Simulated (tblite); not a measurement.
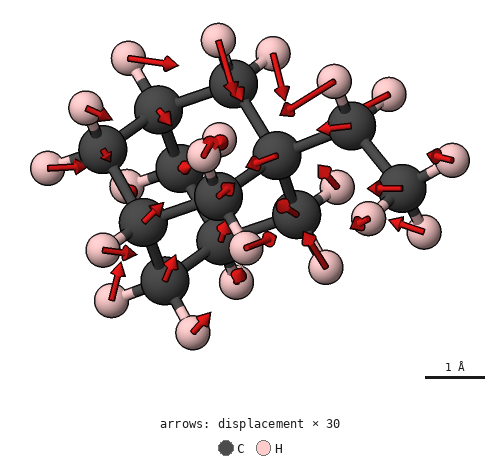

This is a relaxation of C$_{12}$H$_{20}$. The starting structure is drawn; red arrows show the displacements, magnified 30 times. The two geometries are superimposed by the best rigid fit.

A ball-and-stick model, seen at a tilt.

Level of theory: tblite 0.8.0, GFN2-xTB geometry optimisation, gas phase. 

> Atoms of which element are displaced furthest, and by how much?

Hydrogen: up to 0.046 Å, against 0.024 Å for carbon.

> What happened in the run?

Over 18 geometry steps the energy falls by 0.086 eV. An H atom moves most after the best rigid fit: 0.046 Å. By element the largest moves are H 0.046 Å, C 0.024 Å. Among the contacts that change: C–C 1.564 → 1.532 Å, C–H 1.119 → 1.093 Å, C–C 1.536 → 1.529 Å, C–H 1.084 → 1.088 Å. Among the angles between lasting bonds that change: C–C–H 110.1° → 108.1°. Cost: 0.22 s on 2 threads of Intel(R) Xeon(R) Platinum 8488C, with other jobs on the host.
